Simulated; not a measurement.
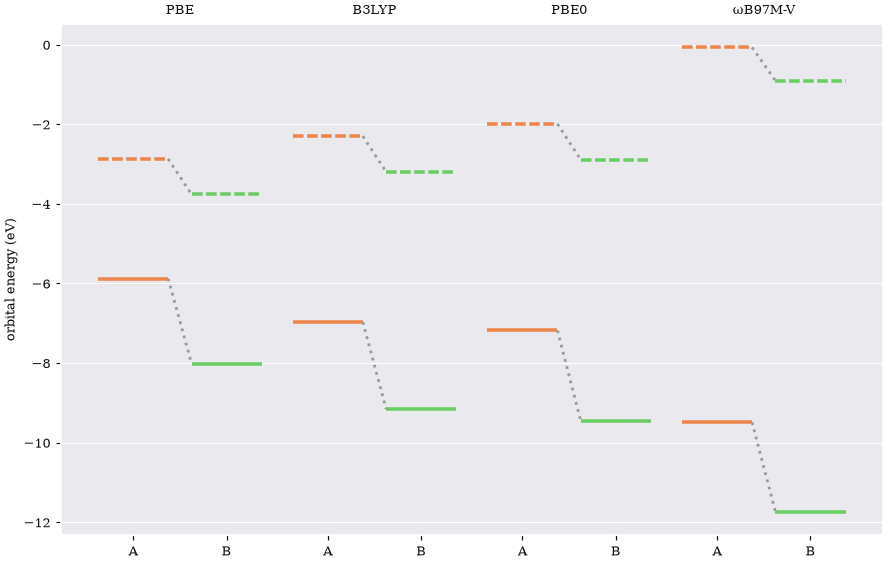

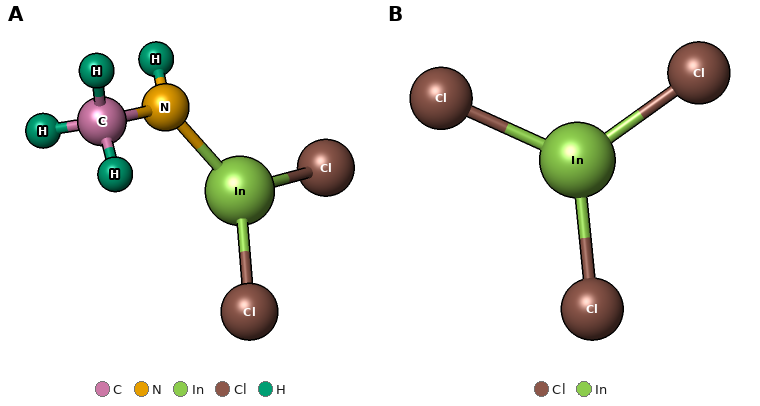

One change: A, CH₄Cl₂InN (SMILES C[NH][In]([Cl])[Cl]), becomes B, InCl₃ (SMILES [Cl][In]([Cl])[Cl]). CH₄N (bound through N) on In is replaced by Cl. HOMO (solid) and LUMO (dashed) computed in def2-TZVPP at PBE0-D4/def2-TZVP geometries, both minima by their frequencies, gas phase.

What does the change do to HOMO and LUMO?

Answer. PBE: the HOMO falls by 2.14 eV, the LUMO falls by 0.89 eV, and the separation goes from 3.01 to 4.26 eV. B3LYP: the HOMO falls by 2.19 eV, the LUMO falls by 0.90 eV, and the separation goes from 4.67 to 5.96 eV. PBE0: the HOMO falls by 2.28 eV, the LUMO falls by 0.90 eV, and the separation goes from 5.19 to 6.57 eV. ωB97M-V: the HOMO falls by 2.25 eV, the LUMO falls by 0.84 eV, and the separation goes from 9.42 to 10.83 eV.

Do the functionals agree on the effect?

Answer. They agree on the direction for both levels; the HOMO shift lies between −2.28 and −2.14 eV and the LUMO shift between −0.90 and −0.84 eV, while the separations themselves differ by up to 6.6 eV between functionals.

Known limits of this run: core potentials past krypton; spin-orbit coupling is left out, and with In it can shift these values; one conformer of each flexible molecule.
